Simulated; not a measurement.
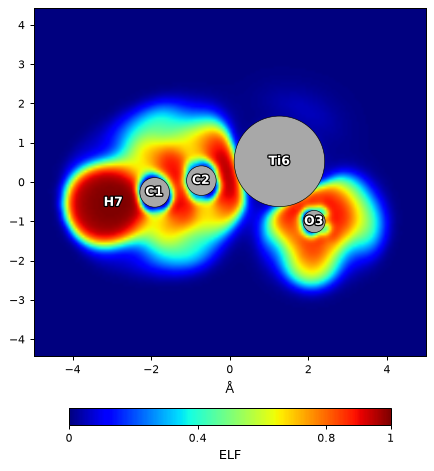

C₂H₄O₃Ti. Electron localisation function on the plane of atoms C2, Ti6 and O3. Grey discs cover the atomic cores.

Geometry: PBE0-D4/def2-SVP.

All numbers below come from an electronic-structure code, isolated molecule in a Gaussian basis; Kohn-Sham density functional theory, functional PBE0.

Input

```
crystal:
  periodic: [false, false, false]
  atoms:
    - {symbol: C, position_ang: [1.338363, -1.733180, -1.501019]}
    - {symbol: C, position_ang: [0.776925, -0.908739, -0.789518]}
    - {symbol: O, position_ang: [-0.379816, -0.322369, 1.973039]}
    - {symbol: O, position_ang: [-1.683768, 0.842480, -0.412203]}
    - {symbol: O, position_ang: [0.852527, 1.899336, 0.579749]}
    - {symbol: Ti, position_ang: [-0.169342, 0.460614, 0.402719]}
    - {symbol: H, position_ang: [1.836305, -2.454705, -2.125838]}
    - {symbol: H, position_ang: [-0.723643, -1.170984, 2.266370]}
    - {symbol: H, position_ang: [-2.617579, 0.623909, -0.454740]}
    - {symbol: H, position_ang: [0.853029, 2.712339, 0.064439]}
basis:
  gaussian: {orbitals: def2-SVPD}
hamiltonian: {xc: {name: PBE0}}
output: {forces: true, orbitals: {seedname: orbitals}}
```

Launched as:

```sh
dft run input.yaml --threads 2 --pin off --max-ram 5220MiB --events-out events.jsonl --progress --plain --runs-dir runs
```

### Interpret the plot.

Atoms in the plane: C, O, Ti and H.
C–C (1.23 Å): the ELF peaks at about 0.85 between the atoms (a multiple bond).
Ti–O (1.77 Å): the ELF peaks at about 0.85 in the valence shell of O, 0.5 Å from its nucleus, and drops to about 0.25 between the two atoms.
C–Ti (2.05 Å): the ELF peaks at about 0.95 in the valence shell of C, 0.7 Å from its nucleus, and is about 0.45 at the midpoint.
C–H (1.08 Å): the ELF climbs to about 1 towards the hydrogen, as it does in any bond to H; a covalent bond by its length.

Cost: the run behind this (10 atoms in its input) took 4.8 s on 2 threads of Intel Xeon 6975P-C (Granite Rapids). The host was shared, so the time is rough. The program was a development build.
